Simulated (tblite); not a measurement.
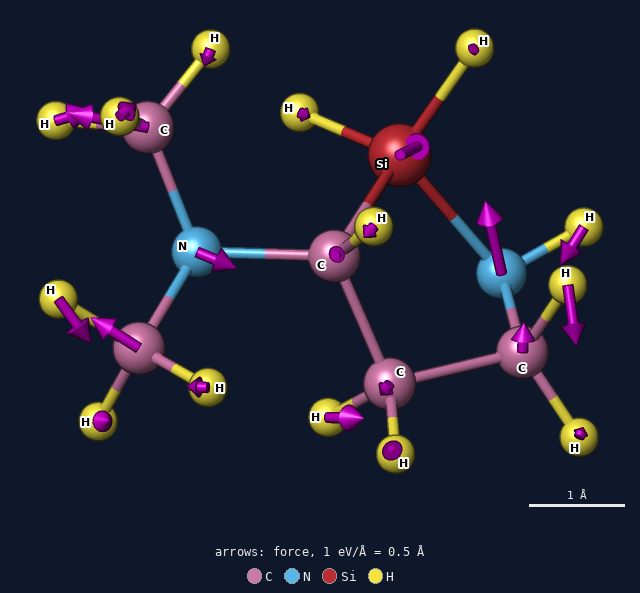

Starting geometry of C5H14N2Si with the computed forces as purple arrows. A ball-and-stick model, seen at a tilt.

The calculation used GFN2-xTB geometry optimisation, gas phase in tblite 0.8.0. 

Is this structure relaxed? If not, where do the atoms go?

Answer. It isn't relaxed: the largest force vector, on C atoms, is 1.77 eV/Å. The final displacements follow the starting forces only in part (cosine between the two patterns 0.32). After 106 geometry steps the energy has fallen by 22.6 kcal/mol. An H atom moves most after the best rigid fit: 0.83 Å. Largest moves by element: H 0.83 Å, N 0.48 Å, Si 0.16 Å, C 0.12 Å. Near-neighbour distances that change, for instance: N–Si 1.809 → 1.713 Å, C–H 1.126 → 1.090 Å, C–Si 1.882 → 1.914 Å, H–N 1.035 → 1.005 Å. Among the angles between lasting bonds that change: Si–N–H 106.7° → 126.1°, C–N–Si 97.8° → 114.6°, N–C–H 103.7° → 111.5°. Among other motions, torsion angles change about C–N by about 45°, C–N by about 30°, C–C by about 30°.

The GFN2-xTB geometry optimisation behind this (22 atoms in its input) needed 1.5 s of wall time on one thread of Arm Neoverse N1, with a peak memory of 0.18 GiB. The host was shared, so the time is rough.
